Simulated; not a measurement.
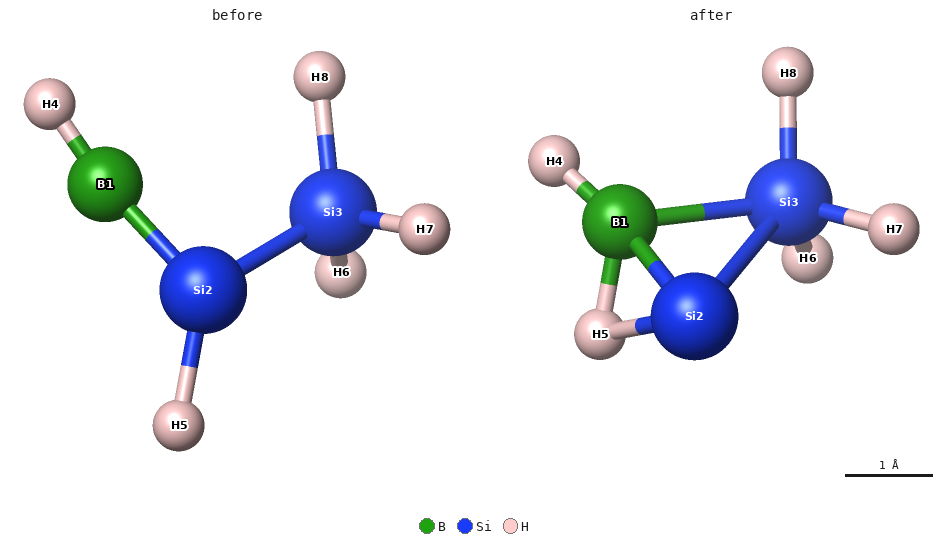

The structure of BSi2H5 before (left) and after (right) a relaxation, at one scale.

Style: ball-and-stick. Shown from a free direction.

All numbers below come from RKS PBE-D4/def2-SVP.

Input file:
```yaml
crystal:
  periodic: [false, false, false]
  atoms:
    - {symbol: B, position_ang: [-1.205763, 0.326795, -1.149413]}
    - {symbol: Si, position_ang: [0.064719, 1.125744, -0.269398]}
    - {symbol: Si, position_ang: [0.663338, -0.629393, 0.584058]}
    - {symbol: H, position_ang: [-1.828936, -0.233358, -1.913899]}
    - {symbol: H, position_ang: [-0.083900, 2.511419, 0.507501]}
    - {symbol: H, position_ang: [-0.017015, -0.727127, 1.977535]}
    - {symbol: H, position_ang: [2.084904, -0.420900, 0.503391]}
    - {symbol: H, position_ang: [0.322653, -1.953181, -0.239774]}
basis:
  gaussian: {orbitals: def2-SVP}
hamiltonian: {xc: pbe, dispersion: d4}
relax: {f_tol: 0.03, max_steps: 250}
```

Run as
```bash
dft run in.yaml --threads 2 --pin off --events-out ev --progress --plain --max-ram 4352MiB
```

**What changed between the two?**

The largest move after the best rigid fit is that of H5, 1.31 Å. Largest moves by element: H 1.31 Å, Si 0.97 Å, B 0.66 Å. Near-neighbour distances that change, for instance: B1–H5 2.963 → 1.325 Å, Si2–Si3 2.041 → 2.644 Å, B1–Si3 2.723 → 2.122 Å, Si2–H5 1.596 → 1.748 Å. Among the angles between lasting bonds that change: B1–Si2–H5 125.2° → 43.0°, Si3–Si2–H5 124.8° → 74.5°, B1–Si2–Si3 91.8° → 52.8°. Over 19 geometry steps the energy falls by 2.335 eV. The largest force component goes from 6.8 to 0.023 eV/Å. Cost: 18 s on 2 threads of AMD EPYC 7R32, on a shared host.
